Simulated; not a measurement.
**The 1T-SrCl2 monolayer under a gate**

Aim: charge, voltage and capacitance of the 1T-SrCl2 monolayer in a field-effect set-up.

Program: an electronic-structure code. Level of theory: plane-wave DFT, r2SCAN-D4, built-in PAW. Results are calculated unless marked as measured.

### Step 1. Starting point

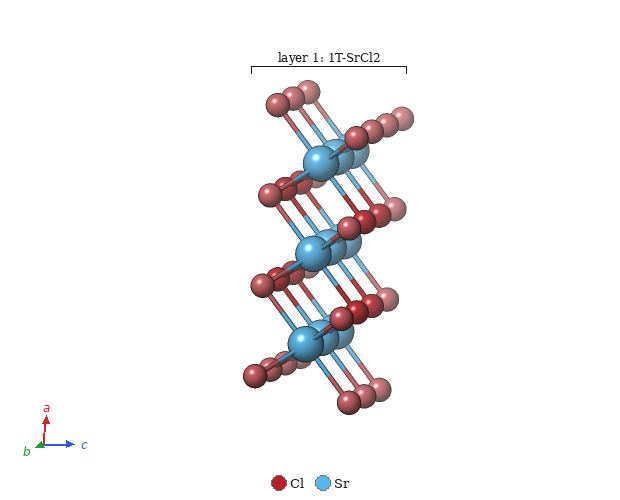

The starting structure, seen from the side, with the c axis across the page (chlorine red, strontium blue). 2×2×1 cells are drawn. Some periodic images of atoms are drawn too.

The cell holds 3 atoms: 2 Cl and 1 Sr. Its edges and angles: a = 4.008 Å, b = 4.008 Å, c = 37.971 Å, α = 90.0°, β = 90.0°, γ = 120.0°. Vacuum lies along c.

### Step 2. Relaxing the slab

The starting cell is a guess, so the in-plane lattice and the atoms are relaxed first, with the slab cut off from its images along the normal.

input.yaml

```yaml
crystal:
  lattice:
    - [4.008065, 0.0, 0.0]
    - [-2.0040325, 3.47108611, 0.0]
    - [0.0, 0.0, 37.9708469123]
  atoms:
    - { symbol: Cl, position: [0.6666666667, 0.3333333333, 0.4542958981] }
    - { symbol: Sr, position: [0.0, 0.0, 0.5] }
    - { symbol: Cl, position: [0.3333333333, 0.6666666667, 0.5457041019] }
  periodic: [true, true, false]
kpoints:
  mp_grid: { grid: [12, 12, 1] }
hamiltonian:
  xc: r2scan
  dispersion: d4
scf:
  occupations: { method: fermi_dirac, width: 0.05 }
  convergence: { dr2_threshold: 1.0e-09 }
relax:
  f_tol: 0.004
  max_steps: 90
  cell: {}
output:
  write_potential: true
  write_density: true
  volumetric_format: npy
```

Launch:

```
dft run input.yaml --threads 4 --pin off --max-ram 12288MiB --backend cpu --events-out ev --progress --plain --runs-dir out
```

Numbers of over 12 decimals in the logs are rounded to 6 here.

The program printed:

```text
Warning: relax.cell: scf.convergence.dr2_threshold = 1e-9 eV is looser than the 1.65322305581e-10 eV advised for a relaxation that steers and ends on the stress (1e-10 eV for each atom of the cell: 3, times the square of relax.cell.stress_2d_tol = 0.05 N/m over 13.5 Å (the atoms' height at the walk's start and 5 Å past either face), 3.712e-2 GPa, over a crystal's default 0.05). What an SCF threshold leaves in a stress goes as its square root, and in the free energy as the threshold itself, and one threshold admits the most on a small cell: [figures from the program's tests cut] Set scf.convergence.dr2_threshold to 1.65322305581e-10 eV or tighter. [rest of the remark cut]
Engine: dft, aarch64-unknown-linux-gnu
Pseudopotentials: kind: paw
Pseudopotential: Cl, paw, valence charge 7, recommended cutoff 500 eV (meta_gga), Cl.paw
Pseudopotential: Sr, paw, valence charge 10, recommended cutoff 500 eV (meta_gga), Sr.paw
Functional definition: r2SCAN
  parameter k0 = 0.174
  parameter k1 = 0.065
  parameter a1 = 4.9479
  exchange = r2scan_x(k0 = k0, k1 = k1, a1 = a1)
  correlation = r2scan_c
Crystal: 3 atoms, lattice volume = 528.263 Å³
Basis set: ecut = 500 eV, 13489 PW (Γ), exchange–correlation on 120×120×1152 points (64 copies of the dense FFT grid, shifted against one another)
Bands: 16, of which v1, the nominal top of the filled ones, is band 12 counted from 1 (11 counted from 0)
Symmetry: 12 space group operations
Space group: P-3m1 (ITA 164), of the structure as read, at distance tolerance 8.1e-5 Å
k-points: 19 of 144
Non-local potential: Cl, projectors of the file, l = 0: 2, l = 1: 2, l = 2: 2
Non-local potential: Sr, projectors of the file, l = 0: 3, l = 1: 2, l = 2: 2
PAW form: soft (Blöchl's): semilocal exchange-correlation on the pseudo side does not see the compensation charge
PAW frozen core: Cl, regenerated for the run's functional (the file was generated under x = pbe(κ = 0.804, μ = 0.219515), c = pbe(β = 0.066725))
PAW frozen core: Sr, regenerated for the run's functional (the file was generated under x = pbe(κ = 0.804, μ = 0.219515), c = pbe(β = 0.066725))
PAW one-centre angular grid: Cl, 302 points (default); XC on 160 Gauss nodes
PAW one-centre angular grid: Sr, 302 points (default); XC on 160 Gauss nodes
Initial density: superposition of atomic densities (neutral atoms: chi_scale 0, normalization atom), corrected by the library's trained network
Initial wavefunctions: pseudopotential atomic-orbital guess
Functional: x = r2scan, c = r2scan; τ floored in thin density (d = 2e-4 eV/Å³)
SCF iter   1: F=—  HF=-5730.148492 eV  |F-HF|=—  |Δ(HF+E_count)|=         —  Δρ=1.63e-3  dr2=1.80e-2  dr2_τ=1.35e-2  ethr=1.77e-3  ⟨swp⟩=20.8  Hψ=4264  notcnv=0
preconditioner: auto → Resta (q_TF=auto, 1.630 Å⁻¹)  ε∞=1.3  [insulator: Δε(μ)=5.819 eV  Ē_g=14.781 eV  σ=0.050 eV  W_gap=1.00  n_scr=18 (ndim 8)  ℏωp=7.6 eV  f_vac=0.811  D(μ)=0.00/eV (n_scr^D=0)  ε∞_Penn≈1.3  vacuum switching on, ρ_ref=1.6e-2 e/Å³]
SCF iter   2: F=—  HF=-5730.201867 eV  |F-HF|=—  |Δ(HF+E_count)|=   5.34e-2  Δρ=9.35e-4  dr2=3.82e-3  dr2_τ=3.50e-4  ethr=7.52e-5  ⟨swp⟩=4.7  Hψ=996  notcnv=0  defer=1
SCF iter   3: F=—  HF=-5730.201841 eV  |F-HF|=—  |Δ(HF+E_count)|=   2.65e-5  Δρ=4.06e-4  dr2=5.39e-4  dr2_τ=7.01e-5  ethr=1.59e-5  ⟨swp⟩=2.6  Hψ=567  notcnv=0
SCF iter   4: F=—  HF=-5730.202224 eV  |F-HF|=—  |Δ(HF+E_count)|=   3.84e-4  Δρ=1.14e-4  dr2=4.01e-5  dr2_τ=3.30e-6  ethr=2.24e-6  ⟨swp⟩=3.3  Hψ=632  notcnv=0
SCF iter   5: F=—  HF=-5730.202285 eV  |F-HF|=—  |Δ(HF+E_count)|=   6.04e-5  Δρ=1.50e-5  dr2=2.97e-6  dr2_τ=9.42e-8  ethr=1.67e-7  ⟨swp⟩=3.1  Hψ=678  notcnv=0
SCF iter   6: F=—  HF=-5730.202270 eV  |F-HF|=—  |Δ(HF+E_count)|=   1.46e-5  Δρ=3.57e-6  dr2=1.57e-7  dr2_τ=1.64e-8  ethr=1.24e-8  ⟨swp⟩=2.9  Hψ=581  notcnv=0
SCF iter   7: F=—  HF=-5730.202452 eV  |F-HF|=—  |Δ(HF+E_count)|=   1.82e-4  Δρ=1.39e-6  dr2=1.89e-8  dr2_τ=6.86e-10  ethr=6.56e-10  ⟨swp⟩=3.2  Hψ=594  notcnv=0
SCF iter   8: F=-5730.202452 eV  HF=-5730.202452 eV  |F-HF|=1.12e-10  |Δ(HF+E_count)|=   3.05e-9  Δρ=1.63e-7  dr2=1.29e-10  dr2_τ=3.48e-11  ethr=4.17e-12  ⟨swp⟩=12.0  Hψ=3344  notcnv=0
SCF 1 converged in 8 iterations: F = -5730.202452 eV  dr2 = 1.29e-10
  greatest PAW one-centre occupation: 0.988 electrons in one spin orbital (limit 2), on the Sr atom at site 1 (counted from 0), in its partial waves of l = 0
relax step   1: F+E_penalty+E_count = -5730.20245210 eV  Δ(F+E_penalty+E_count) = +0.000e0 eV  max|allowed force component| = 5.502e-1 eV/Å  Δτ_max = 0.0000 Å  P = +2.056 N/m  Ω = 528.263 Å³  fix = [c, alpha, beta]  reactions: c +0.000 N/m  (8 SCF iters, accepted)
Crystal: 3 atoms, lattice volume = 554.751 Å³
Basis set: ecut = 500 eV, 14149 PW (Γ), exchange–correlation on 120×120×1152 points (64 copies of the dense FFT grid, shifted against one another)
Initial density: handed on by an earlier stage of this run
Initial wavefunctions: those handed on with the density
iter 1 solved again at ethr=8.79e-4 eV; its pass at ethr=3.10e-3 eV (dr2=2.11e-1 eV) is discarded
SCF iter   1: F=—  HF=-5730.051099 eV  |F-HF|=—  |Δ(HF+E_count)|=         —  Δρ=3.27e-3  dr2=2.25e-1  dr2_τ=8.83e-1  ethr=8.79e-4  ⟨swp⟩=1.9  Hψ=3391  notcnv=0
eigensolver tolerance schedule calibrated: the retry pair's looser diagonalisation under-reported the residual by θ = 0.06 (0.11/decade); ethr = c·dr2/N_el runs at the constant in force after the calibration composes with the one it found (an armed cap, an earlier calibration), c = 8.0e-2
preconditioner: auto → Resta (q_TF=auto, 1.617 Å⁻¹)  ε∞=1.3  [insulator: Δε(μ)=6.135 eV  Ē_g=14.756 eV  σ=0.050 eV  W_gap=1.00  n_scr=18 (ndim 8)  ℏωp=7.4 eV  f_vac=0.823  D(μ)=0.00/eV (n_scr^D=0)  ε∞_Penn≈1.3  vacuum switching on, ρ_ref=1.6e-2 e/Å³]
SCF iter   2: F=—  HF=-5730.386864 eV  |F-HF|=—  |Δ(HF+E_count)|=   3.36e-1  Δρ=1.89e-3  dr2=2.97e-2  dr2_τ=3.35e-3  ethr=7.46e-4  ⟨swp⟩=4.5  Hψ=806  notcnv=0
SCF iter   3: F=—  HF=-5730.379499 eV  |F-HF|=—  |Δ(HF+E_count)|=   7.37e-3  Δρ=7.44e-4  dr2=2.51e-3  dr2_τ=8.32e-5  ethr=9.86e-5  ⟨swp⟩=3.4  Hψ=654  notcnv=0
SCF iter   4: F=—  HF=-5730.379079 eV  |F-HF|=—  |Δ(HF+E_count)|=   4.20e-4  Δρ=1.59e-4  dr2=2.61e-4  dr2_τ=3.65e-5  ethr=8.32e-6  ⟨swp⟩=3.2  Hψ=657  notcnv=0
SCF iter   5: F=—  HF=-5730.379072 eV  |F-HF|=—  |Δ(HF+E_count)|=   6.58e-6  Δρ=5.56e-5  dr2=2.20e-5  dr2_τ=6.60e-7  ethr=8.67e-7  ⟨swp⟩=2.8  Hψ=578  notcnv=0
SCF iter   6: F=—  HF=-5730.379071 eV  |F-HF|=—  |Δ(HF+E_count)|=   1.40e-6  Δρ=9.47e-6  dr2=5.06e-7  dr2_τ=7.92e-8  ethr=7.30e-8  ⟨swp⟩=3.1  Hψ=660  notcnv=0
[...]
SCF iter   3: F=—  HF=-5730.482514 eV  |F-HF|=—  |Δ(HF+E_count)|=   1.17e-4  Δρ=1.54e-4  dr2=1.60e-4  dr2_τ=2.39e-5  ethr=6.68e-6  ⟨swp⟩=3.3  Hψ=715  notcnv=0
SCF iter   4: F=—  HF=-5730.482551 eV  |F-HF|=—  |Δ(HF+E_count)|=   3.67e-5  Δρ=5.57e-5  dr2=1.09e-5  dr2_τ=1.56e-6  ethr=6.69e-7  ⟨swp⟩=2.6  Hψ=509  notcnv=0
SCF iter   5: F=—  HF=-5730.482562 eV  |F-HF|=—  |Δ(HF+E_count)|=   1.17e-5  Δρ=1.72e-5  dr2=1.59e-6  dr2_τ=1.12e-7  ethr=4.55e-8  ⟨swp⟩=2.9  Hψ=661  notcnv=0
SCF iter   6: F=—  HF=-5730.482736 eV  |F-HF|=—  |Δ(HF+E_count)|=   1.74e-4  Δρ=5.18e-6  dr2=1.83e-7  dr2_τ=2.30e-8  ethr=6.62e-9  ⟨swp⟩=3.1  Hψ=599  notcnv=0
SCF iter   7: F=—  HF=-5730.482736 eV  |F-HF|=—  |Δ(HF+E_count)|=   1.62e-8  Δρ=1.18e-6  dr2=3.48e-9  dr2_τ=5.67e-10  ethr=7.62e-10  ⟨swp⟩=2.7  Hψ=518  notcnv=0
SCF iter   8: F=-5730.482736 eV  HF=-5730.482736 eV  |F-HF|=1.06e-10  |Δ(HF+E_count)|=   6.53e-9  Δρ=1.67e-7  dr2=1.77e-10  dr2_τ=2.02e-11  ethr=4.17e-12  ⟨swp⟩=12.4  Hψ=2672  notcnv=0
SCF 3 converged in 8 iterations: F = -5730.482736 eV  dr2 = 1.77e-10
relax step   3: F+E_penalty+E_count = -5730.48273641 eV  Δ(F+E_penalty+E_count) = -1.035e-1 eV  max|allowed force component| = 1.528e-1 eV/Å  Δτ_max = 0.0671 Å  P = +1.711 N/m  Ω = 586.183 Å³  energy of the carried Pulay correction = -8.254e-4 eV  fix = [c, alpha, beta]  reactions: c +0.000 N/m  (8 SCF iters, accepted)
[...]
relax step   4: F+E_penalty+E_count = -5730.54174453 eV  Δ(F+E_penalty+E_count) = -5.901e-2 eV  max|allowed force component| = 5.469e-2 eV/Å  Δτ_max = 0.0643 Å  P = -0.201 N/m  Ω = 643.151 Å³  energy of the carried Pulay correction = -1.558e-3 eV  fix = [c, alpha, beta]  reactions: c -0.000 N/m  (9 SCF iters, accepted)
[...]
relax step   5: F+E_penalty+E_count = -5730.54281667 eV  Δ(F+E_penalty+E_count) = -1.072e-3 eV  max|allowed force component| = 1.829e-3 eV/Å  Δτ_max = 0.0078 Å  P = +0.017 N/m  Ω = 639.188 Å³  energy of the carried Pulay correction = -1.509e-3 eV  fix = [c, alpha, beta]  reactions: c +0.000 N/m  (6 SCF iters, accepted)
Basis set: ecut = 500 eV, 16051 PW (Γ), exchange–correlation on 144×144×1152 points (64 copies of the dense FFT grid, shifted against one another)
Initial wavefunctions: pseudopotential atomic-orbital guess (no wavefunctions were taken with the density)
iter 1 solved again at ethr=4.58e-6 eV; its pass at ethr=3.10e-3 eV (dr2=1.10e-3 eV) is discarded
SCF iter   1: F=—  HF=-5730.543076 eV  |F-HF|=—  |Δ(HF+E_count)|=         —  Δρ=9.79e-5  dr2=7.02e-6  dr2_τ=3.59e-5  ethr=4.58e-6  ⟨swp⟩=4.4  Hψ=5219  notcnv=0
eigensolver tolerance schedule: the retry pair's looser diagonalisation over-reported the residual by 155.71 of it (diagonalisation noise at 0.30 of the residual, at the tolerance the schedule requests for it); recorded, not acted on — ethr = c·dr2/N_el stays at c = 1.0e-1
preconditioner: auto → Resta (q_TF=auto, 1.579 Å⁻¹)  ε∞=1.2  [insulator: Δε(μ)=6.664 eV  Ē_g=14.744 eV  σ=0.050 eV  W_gap=1.00  n_scr=18 (ndim 8)  ℏωp=6.9 eV  f_vac=0.829  D(μ)=0.00/eV (n_scr^D=0)  ε∞_Penn≈1.2  vacuum switching on, ρ_ref=1.6e-2 e/Å³]
SCF iter   2: F=—  HF=-5730.544208 eV  |F-HF|=—  |Δ(HF+E_count)|=   1.13e-3  Δρ=5.06e-5  dr2=1.87e-6  dr2_τ=3.09e-6  ethr=2.93e-8  ⟨swp⟩=3.7  Hψ=852  notcnv=0
SCF iter   3: F=—  HF=-5730.544393 eV  |F-HF|=—  |Δ(HF+E_count)|=   1.85e-4  Δρ=9.07e-6  dr2=3.88e-7  dr2_τ=1.08e-7  ethr=7.79e-9  ⟨swp⟩=2.2  Hψ=626  notcnv=0
SCF iter   4: F=—  HF=-5730.544398 eV  |F-HF|=—  |Δ(HF+E_count)|=   5.33e-6  Δρ=1.36e-6  dr2=1.03e-8  dr2_τ=1.26e-9  ethr=1.62e-9  ⟨swp⟩=2.7  Hψ=618  notcnv=0
SCF iter   5: F=-5730.544398 eV  HF=-5730.544398 eV  |F-HF|=5.84e-9  |Δ(HF+E_count)|=   2.52e-8  Δρ=2.59e-7  dr2=1.85e-10  dr2_τ=7.55e-11  ethr=4.17e-12  ⟨swp⟩=21.6  Hψ=3422  notcnv=0
SCF 6 converged in 5 iterations: F = -5730.544398 eV  dr2 = 1.85e-10
relax step   6: F+E_penalty+E_count = -5730.54439846 eV  Δ(F+E_penalty+E_count) = -1.582e-3 eV  max|allowed force component| = 1.726e-3 eV/Å  Δτ_max = 0.0000 Å  P = +0.017 N/m  Ω = 639.188 Å³  fix = [c, alpha, beta]  reactions: c +0.000 N/m  stress off target by 1.75e-2 N/m on what of the cell is left free  SCF on the basis re-selected at this cell (its energy is not comparable with the rows above)  (5 SCF iters)
basis re-selected at this cell: Δ(F+E_penalty+E_count) = -1.582e-3 eV, ΔP = +0.001 N/m vs the last step (what re-selecting the basis moved, of the pressure what is left beyond the Pulay correction that the steps carried, after the strain that the cell walked since its last selection, with what the two solves' SCF thresholds leave and, on support functions, any second-order correction that the steps lacked; it is no measure of the basis error at this ecutwfc). The dense FFT grid was sized anew with the basis: this SCF ran on 36×36×288 points, the steps before it on 30×30×288, so part of this shift can come from that change (see relax.cell in the input reference). [rest of the remark cut]
WARN: The output density's exchange-correlation potential varies sharply where the density is thin. Do not read a vacuum level from v_tot or v_xc, or from such a field of the output density. On a cell that repeats whose density bears no net charge and no dipole along the vacuum's axis use v_es (v_loc + v_h of the components); under efield.dipole_correction with no amplitude use v_es + v_field, which holds any externa [...]
SCF converged after 5 iterations
Free energy (F): -5730.544398 eV
Harris-Foulkes:  -5730.544398 eV  (|F-HF|=5.84e-9)
Internal energy: -5730.544398 eV  (E = F + TS)
E sigma→0 (E₀):  -5730.544398 eV
Fermi energy:    -4.963234 eV
--- Per-component energies (eV) ---
  E_band       = -414.628553
  E_kinetic    = 567.848209
  E_local      = -26322.494981  (includes V_loc(G=0)·N_el)
  E_nonlocal   = 257.948749
  E_hartree    = 12769.594976
  E_xc         = -372.794560
  E_vxc        = -449.069443  (∫ρ·V_xc dr)
  E_paw        = -4048.803856  (= ΣΔE_a)
  E_vpaw       = -32.331980  (= ΣTr[D̂ρ^β])
  E_aug_tail   = 0.000073  (compensation charges beyond the density's cutoff)
  E_vtau       = 24.280286  (kinetic-family band-sum trace: ∫τ·v_τ [+ j·A + Jᵃ·Aᵃ] dr)
  E_ewald      = 11418.689862
  E_disp       = -0.114020  (pairwise vdW)
  E_core_change = -0.418850  (= ΣΔE_core)
  E_smearing   = -0.000000  (= −TS)
  E_closure    = -0.000000  (closes the sum)
  Σ components = -5730.544398   (vs F -5730.544398, Δ=0.00e0)
--- Forces (eV/Å), atoms counted from 1 ---
  atom   1  Cl    -0.00000000     0.00000000    -0.00172610
  atom   2  Sr     0.00000000     0.00000000     0.00000000
  atom   3  Cl     0.00000000    -0.00000000     0.00172610
  max |Σ_I F_I| component: 0.00e0 eV/Å
--- 2D stress c σ (N/m, compression-positive) ---
        0.017450       0.000000      -0.000000
        0.000000       0.017450      -0.000000
       -0.000000      -0.000000       0.000000
  P = ½ c Tr σ = 0.0175 N/m
--- Band table (eV; the first three rows and the last of 19) ---
  k-point 0: bands = [... 8 lower, -9.3535, -8.5359, -8.5359, -8.4662, -1.7196 (-1.7196°), -0.7798, -0.7798, -0.4013]
  k-point 1: bands = [... 8 lower, -9.3376, -8.6042, -8.5577, -8.4380, -1.5767 (-1.5767°), -0.8921 (-0.8921°), -0.6954, -0.3658]
  k-point 2: bands = [... 8 lower, -9.2934, -8.7599, -8.6168, -8.3873, -1.2874 (-1.2874°), -0.9738 (-0.9738°), -0.4555, -0.2924]
  k-point 18: bands = [... 8 lower, -9.3730, -8.7664, -8.7259, -8.7259, -0.6547, -0.4445, -0.4445, 1.3919]
  ° read free of the cell's end (the report's vacuum.weakly_bound_levels)
--- Relaxed structure (5 steps of the walk, 5 accepted, 1 SCFs on fresh bases) ---
  F+E_penalty+E_count = -5730.54439846 eV   max|allowed force component| = 1.726e-3 eV/Å   (the final SCF, on the basis selected at the relaxed cell)
  cell:  # Å, volume = 639.1876 Å³
    - [4.408834, 0.0, 0]
    - [-2.204417, 3.818162, 0]
    - [0, 0, 37.9708469123]
  atoms:
    - { symbol: Cl, position: [0.666667, 0.333333, 0.463096] }
    - { symbol: Sr, position: [0, 0, 0.5] }
    - { symbol: Cl, position: [0.333333, 0.666667, 0.536904] }
```

Elapsed: 55 s, on 4 threads of Arm Neoverse V1, shared host; peak memory 2.4 GiB; 3.6 min of CPU time.

Step by step:

| step | energy less that of the first step (eV) | largest force component (eV/Å) | volume (Å³) |
| --- | --- | --- | --- |
| 1 | 0.0000 | 0.5502 | 528.26 |
| 2 | -0.1768 | 0.1566 | 554.75 |
| 3 | -0.2803 | 0.1528 | 586.18 |
| 4 | -0.3393 | 0.0547 | 643.15 |
| 5 | -0.3404 | 0.0018 | 639.19 |
| 6* | -0.3419 | 0.0017 | 639.19 |

Relaxation steps marked * repeat the geometry before them on a plane-wave basis chosen anew for their cell, so energy and pressure can jump there.

Forces are held to the 12 operations that the run works with; a distortion that breaks them can't arise in this run.

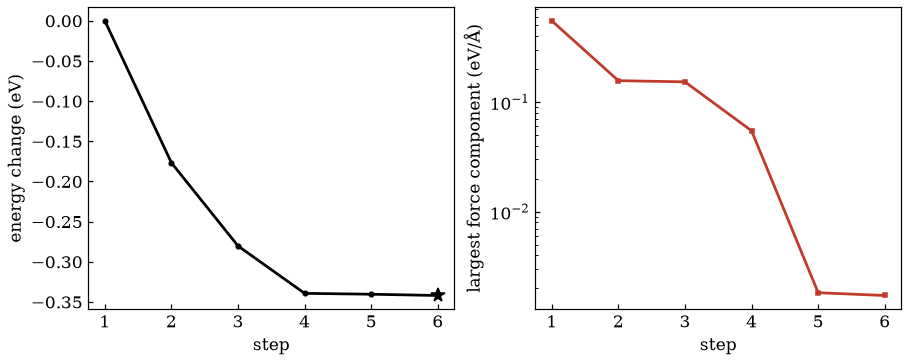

Energy and largest force along the relaxation. Stars mark steps on a basis chosen anew.

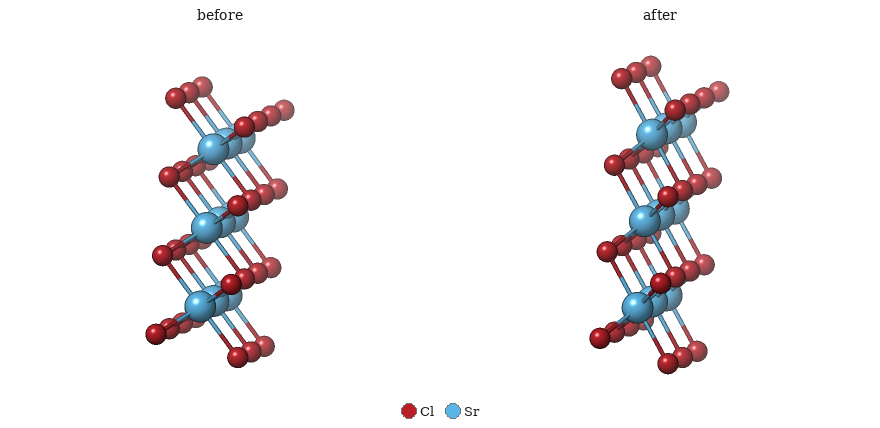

Before and after, at one scale.

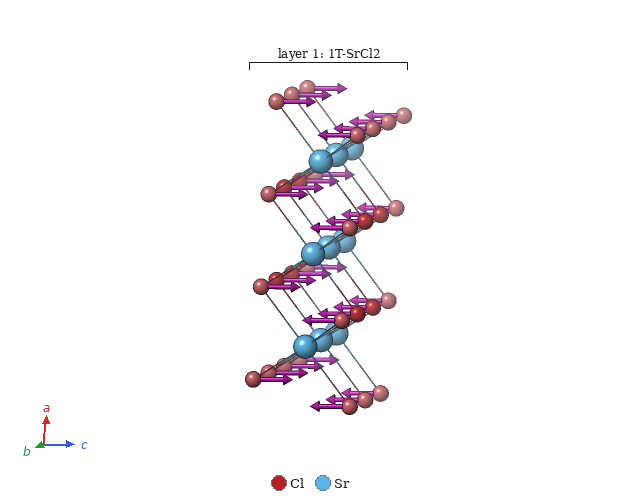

Displacements in the relaxation, exaggerated, measured against the changing cell; the longest in the cell stands for 0.33 Å. 2×2×1 cells are drawn. Some periodic images of atoms are drawn too.

| cell as run | before | after | change |
| --- | --- | --- | --- |
| a (Å) | 4.008 | 4.409 | +10.0 % |
| b (Å) | 4.008 | 4.409 | +10.0 % |

The atoms that moved most (Å, along periodic axes as changes of fractional coordinates times the final cell, across vacuum about the mean position):

| atom | dx | dy | dz | length |
| --- | --- | --- | --- | --- |
| Cl3 | 0.000 | 0.000 | -0.334 | 0.334 |
| Cl1 | 0.000 | 0.000 | 0.334 | 0.334 |

Final coordinates:

```xyz
3
Lattice="4.4088 0.0000 0.0000 -2.2044 3.8182 0.0000 0.0000 0.0000 37.9708" Properties=species:S:1:pos:R:3
Cl    2.2044    1.2727   17.5841
Sr    0.0000    0.0000   18.9854
Cl    0.0000    2.5454   20.3867
```

Numbers from this step:

- gap on the k-mesh: 6.649 eV

The lattice constant a goes from 4.008 to 4.409 Å.

(Continued in part 2 of 4.)

[Logs are printed without paths, hosts, clocks, repeated set-up lines and the standing remarks that a program may print on its own settings, such as how far it seeks lower states.]

[Hosts, paths, dates, database ids (printed as entryN), source tags and the programs' standing remarks are cut or masked in the printed files.]

[Maps of the electrostatic potential energy from the program leave out the sawtooth potential of an applied field or a dipole correction, so their vacuum need not be flat; planar profiles and work functions include it.]
